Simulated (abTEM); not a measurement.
# Simulated microscope pictures of KMgH₃ along [001]

KMgH₃ in the cubic space group Pm3̄m; a = 4.018 Å. Multislice simulation (abTEM) with 200 keV electrons focused to a probe of 25 mrad half-angle, through 40 Å of crystal along [001], with the atoms at rest. The potential is that of free atoms plus the change by bonding from a density by PBE in GPAW (a 550 eV cutoff and 6 × 6 × 6 k-points). The annular bright-field detector collects from 12 to 25 mrad. Symbols in the lower left quarter mark the atom columns.

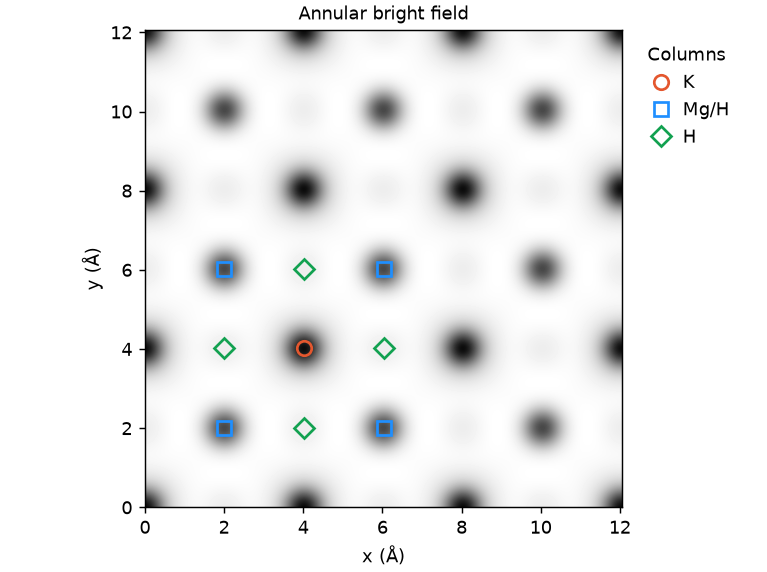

In the annular bright field atoms are dark: the K column lies about 29 % under the open gap and Mg/H about 21 %. H hardly shows in this way. In the length of one repeat the Mg/H column holds two atoms and the K column one.

The structure is taken as given: this run doesn't tell whether it is the form that the compound takes at room conditions.

The run (abTEM, STEM image, KMgH3) took 8 s on 1 thread of Intel Xeon Platinum 8375C at 2.90GHz (Ice Lake), shared host.
